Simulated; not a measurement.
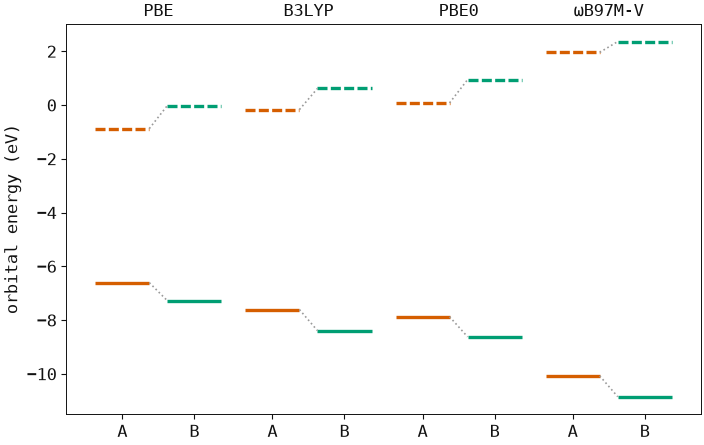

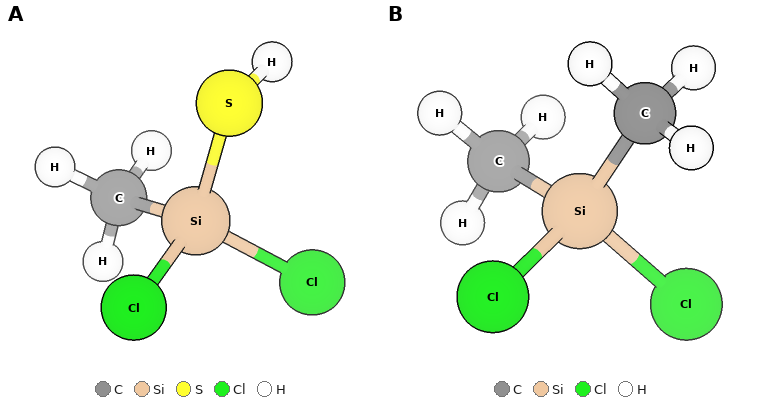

One change: A, CH₄Cl₂SSi (SMILES C[Si](S)(Cl)Cl), becomes B, C₂H₆Cl₂Si (SMILES C[Si](C)(Cl)Cl). SH on Si is replaced by CH₃. HOMO (solid) and LUMO (dashed) computed in def2-TZVPP at PBE0-D4/def2-TZVP geometries, both minima by their frequencies, gas phase. Empty levels above zero depend strongly on the basis.

Question: What does the change do to HOMO and LUMO?

Answer: PBE: the HOMO falls by 0.67 eV, the LUMO rises by 0.86 eV, and the separation goes from 5.73 to 7.26 eV. B3LYP: the HOMO falls by 0.78 eV, the LUMO rises by 0.79 eV, and the separation goes from 7.44 to 9.01 eV. PBE0: the HOMO falls by 0.75 eV, the LUMO rises by 0.86 eV, and the separation goes from 7.96 to 9.57 eV. ωB97M-V: the HOMO falls by 0.77 eV, the LUMO rises by 0.40 eV, and the separation goes from 12.04 to 13.21 eV.

Question: Do the functionals agree on the effect?

Answer: They agree on the direction for both levels; the HOMO shift lies between −0.78 and −0.67 eV and the LUMO shift between 0.40 and 0.86 eV, while the separations themselves differ by up to 6.3 eV between functionals.
